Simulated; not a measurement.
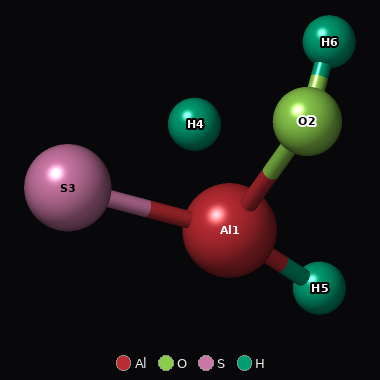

The system is the reacting system AlH₃OS; the picture shows the reference structure. Coordinates scanned: (1) distance O2–H4 (bond that forms); (2) distance S3–H4 (bond that breaks). Relaxed at each point: all other coordinates. Grid: 7 × 7 points. Points are written as (first, second). Energies: eV, counted from a guessed transition structure relaxed with its forming and breaking bonds held. The reference is spin-restricted, so regions where a bond is pulled apart into radicals lie too high. These are results of RKS wB97X-V/def2-SVP, not measurements.

Its coordinates:

```csv
atom,x (Å),y (Å),z (Å)
Al,-0.7647,0.3971,-0.5774
O,0.9875,0.2199,0.7049
S,-0.2673,-1.4737,-1.2922
H,0.8218,-0.8122,-0.0288
H,-1.5868,1.7199,-0.4252
H,0.8095,-0.0509,1.6187
```

Range: distance O2–H4 (bond that forms) from 0.873 to 2.373 Å; distance S3–H4 (bond that breaks) from 1.224 to 3.024 Å.

What landscape does the calculation give?

Answer. The lowest grid point is at (2.373 Å, 1.416 Å), −1.88 eV from a guessed transition structure relaxed with its forming and breaking bonds held. It lies at the edge of the scanned range, so the true minimum may lie outside. Some other grid points that lie below all their computed neighbours, which need not make them true minima: (1.033 Å, 2.308 Å) (1.28 eV higher). The highest grid point, (0.873 Å, 1.224 Å), lies 7.41 eV above the lowest. On the interpolated surface the lowest path from the side where the first distance is long, (2.373 Å, 1.416 Å), to the side where the second distance is long, (1.033 Å, 2.657 Å), has its top at about (1.21 Å, 1.75 Å), about 1.4 eV above the start and 0.16 eV above the end.

```
second ↓, first →  0.873  1.033  1.253  1.504  1.777  2.067  2.373
            3.024  −0.32  −0.57   0.42   1.78   2.79   3.25   3.42
            2.657  −0.29  −0.60   0.27   1.41   2.16   2.45   2.54
            2.308  −0.17  −0.61   0.02   0.83   1.28   1.42   1.44
            1.981   0.15  −0.52  −0.28   0.09   0.22   0.21   0.17
            1.680   0.96  −0.14  −0.50  −0.68  −0.85  −0.99  −1.09
            1.416   2.78   0.94  −0.26  −1.00  −1.45  −1.73  −1.88
            1.224   5.53   2.83   0.83  −0.37  −1.05  −1.42  −1.63
```

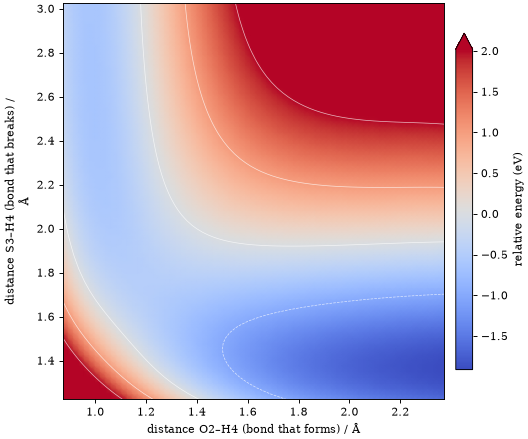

The picture shows a smooth colour map with a few white contour lines, one colour for all values above the top of the scale. Between grid points the surface is interpolated.

The whole map (49 points run) took 22 min on 1 thread of Arm Neoverse V2, on a shared host.
